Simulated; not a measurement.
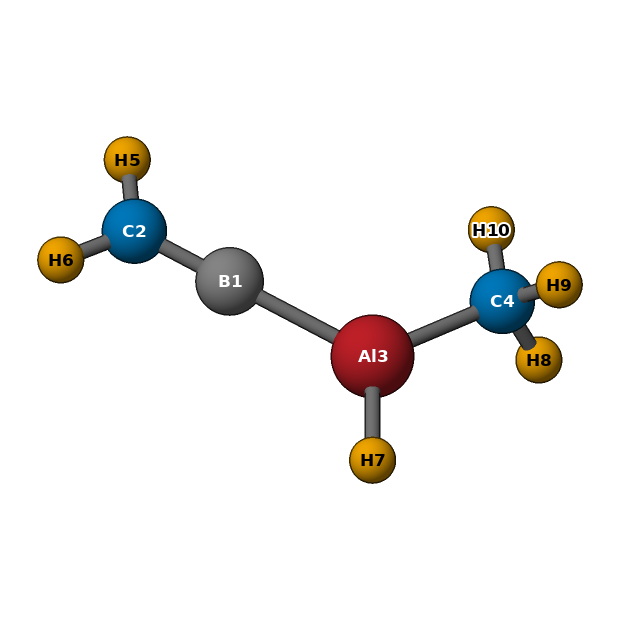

The questions are on Mulliken charges. Computed geometry: PBE0-D4/def2-TZVP optimisation. No frequency run is at hand to confirm it as a minimum. Level of theory: RKS PBE0-D4/def2-TZVP.

Which atom carries the highest charge (most positive or least negative)?

Al3 (0.37 e).

And the lowest?

C4 (−0.60 e).

Give the Mulliken charges atom by atom.

```json
{"atom": "B1", "value (e)": "−0.10"}
{"atom": "C2", "value (e)": "−0.32"}
{"atom": "Al3", "value (e)": "0.37"}
{"atom": "C4", "value (e)": "−0.60"}
{"atom": "H5", "value (e)": "0.15"}
{"atom": "H6", "value (e)": "0.15"}
{"atom": "H7", "value (e)": "−0.10"}
{"atom": "H8", "value (e)": "0.14"}
{"atom": "H9", "value (e)": "0.14"}
{"atom": "H10", "value (e)": "0.15"}
```

Mulliken values depend strongly on the basis set and can even reverse the polarity of a bond.

Time and hardware: the PBE0-D4/def2-TZVP run behind this (10 atoms in its input) took 2.3 min of wall time on 2 threads of Arm Neoverse V2. The host was shared, so the time is rough. The program was a development build.
